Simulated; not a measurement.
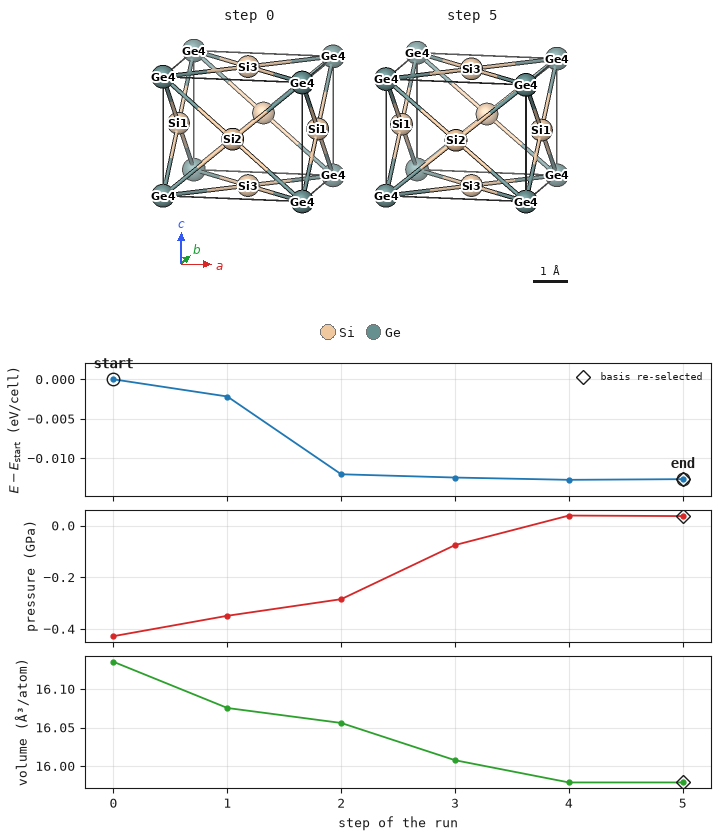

First and last geometry of a relaxation of solid Si$_{3}$Ge (a generated structure, set up in P4/mmm) (coarse preliminary run), with the history of the run. A ball-and-stick model of the cell of the calculation, seen slightly off an axis.

Computed with DFT PBE, scalar-relativistic, plane waves, PAW. Settings: plane-wave cutoff 420 eV; k-point mesh 4 × 4 × 6; occupations gaussian; smearing width 0.1 eV; no spin polarisation; cell and atoms relaxed; force threshold 0.04 eV/Å; at most 70 steps.

What do the curves and the structures tell?

It converged. No atom moves by more than 0.005 Å relative to the cell. The volume changes by −1.0 %, with a = b 4.235 → 4.256 Å (+0.5 %), c 3.599 → 3.529 Å (−1.9 %). Near-neighbour distances that change, for instance: Si3–Ge4 2.995 → 3.009 Å, Si1–Ge4 2.779 → 2.764 Å. The space group stays P4/mmm (No. 123). After 4 accepted moves (5 points after the start) the energy has fallen by 12.6 meV per cell of the calculation. All forces vanish by symmetry, so only the cell relaxes. Pressure: −0.43 GPa at the start and 0.04 GPa at the end. At 1 point the geometry stayed and the basis and grid were re-selected for the new cell (energy shift of 0.1 meV per cell of the calculation at most each time).

| step | E − E(0), meV/atom | pressure, GPa | volume, Å³/atom | note |
| --- | --- | --- | --- | --- |
| 0 | 0.00 | -0.43 | 16.135 |  |
| 1 | -0.54 | -0.35 | 16.075 |  |
| 2 | -3.01 | -0.28 | 16.056 |  |
| 3 | -3.11 | -0.08 | 16.008 |  |
| 4 | -3.18 | 0.04 | 15.979 |  |
| 5 | -3.16 | 0.04 | 15.979 | same geometry, new basis |

Limits of the set-up: the k-point mesh is coarse for a cell with partly filled bands.

Timing: the PBE cell relaxation behind this (4 atoms in its input) took 13 s of wall time on one thread of Arm Neoverse V1, with a peak memory of 0.33 GiB. Command: `dft run input.yaml --threads 1 --pin off --max-ram 2560MiB --backend cpu --events-out ev --progress --plain --runs-dir out`. The host was shared, so the time is rough. The program was a development build.
